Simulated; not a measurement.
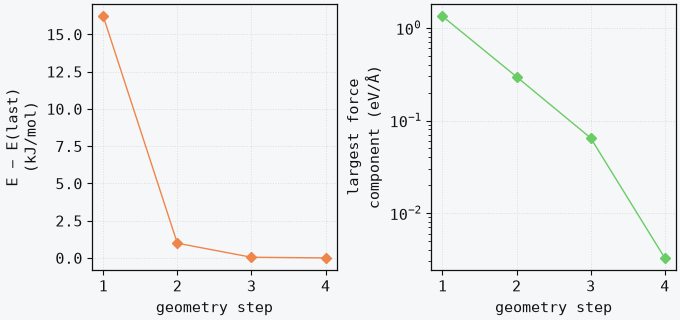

History of a geometry optimisation.

```
crystal:
  periodic: [false, false, false]
  atoms:
    - {symbol: Al, position_ang: [-0.773201, 0.036912, -0.739068]}
    - {symbol: H, position_ang: [-0.090791, 1.051244, -1.776202]}
    - {symbol: H, position_ang: [-0.818445, -1.513955, -1.142729]}
    - {symbol: H, position_ang: [-1.969485, 0.600622, 0.167231]}
basis:
  gaussian: {orbitals: def2-TZVP}
hamiltonian: {xc: pbe0, dispersion: d4}
relax: {f_tol: 0.005, max_steps: 200}
```

Launched with:
```bash
dft run in.yaml --threads 2 --pin off --events-out ev --progress --plain --max-ram 4352MiB
```

### How did the optimisation end?

The optimisation met its thresholds at geometry 4, counting the start as the first. The energy fell by about 16 kJ/mol from the first step to the last. The largest force on an atom goes from about 1.3 eV/Å at the start to 3 × 10⁻³ eV/Å at the end.

Timing: the PBE0-D4/def2-TZVP relaxation behind this (4 atoms in its input) needed 1 s of wall time on 2 threads of Intel Xeon 6975P-C. The host was shared, and the program was a development build.
